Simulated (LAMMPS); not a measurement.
# How 59SiO₂–41ZnO (mol %) glass is made in a simulation

140 atoms are held at 4000 K as a melt and then, over the shaded 74 ps, cooled to 300 K at 50 K/ps at fixed volume, with the pair potential of Pedone and co-workers (2006) in LAMMPS; after 10 ps more at zero pressure the cell has 3.36 g/cm³. Dots are single snapshots, and so few atoms make the temperature jump about.

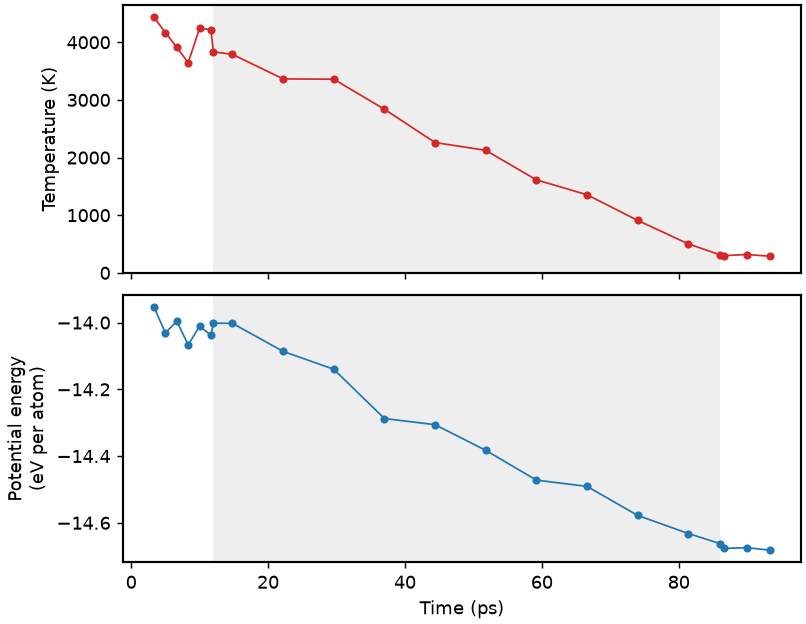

From the melt to the end the potential energy falls by 0.65 eV per atom. Atoms that swing about fixed places lose 3/2 k_B of it for each kelvin, 0.48 eV from the mean 4004 K of the melt to 304 K; the other 0.17 eV goes with the change of structure, and with the wider swings of a melt. 50 K/ps is 5 × 10¹³ K/s, far faster than a real melt is cooled.

The run (LAMMPS, preparing the cell, Zn11Si16O43, 140 atoms) took 29 s on 1 thread of Arm Neoverse V2, shared host.
